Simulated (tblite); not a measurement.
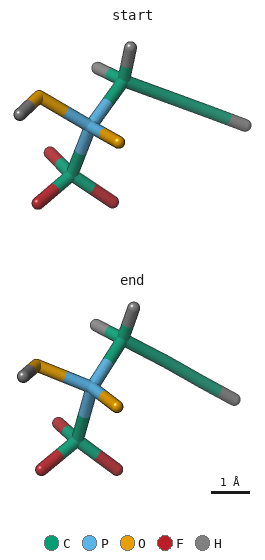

The structure of C4H4F3O2P before (top) and after (bottom) a relaxation, at one scale.

Style: stick. Shown at a tilt.

These are results of tblite, GFN2-xTB geometry optimisation, gas phase, not measurements. 

Q: What changed between the two?

A: An H atom moves most after the best rigid fit: 0.38 Å. By element the largest moves are H 0.38 Å, F 0.30 Å, C 0.25 Å, O 0.16 Å, P 0.14 Å. Some distances before and after: C–P 1.757 → 1.894 Å, O–P 1.516 → 1.458 Å, C–P 1.799 → 1.829 Å, O–P 1.627 → 1.599 Å. Among the angles between lasting bonds that change: C–C–P 115.4° → 107.5°, C–P–O 114.0° → 120.2°, O–P–C 106.7° → 100.8°. Among other motions, groups turn about O–P by about 25°. The energy falls by 0.632 eV in 101 geometry steps.

The GFN2-xTB geometry optimisation behind this (14 atoms in its input) took 0.67 s of wall time on one thread of Arm Neoverse V1, with a peak memory of 0.24 GiB. The host was shared with other jobs, which can slow a run.
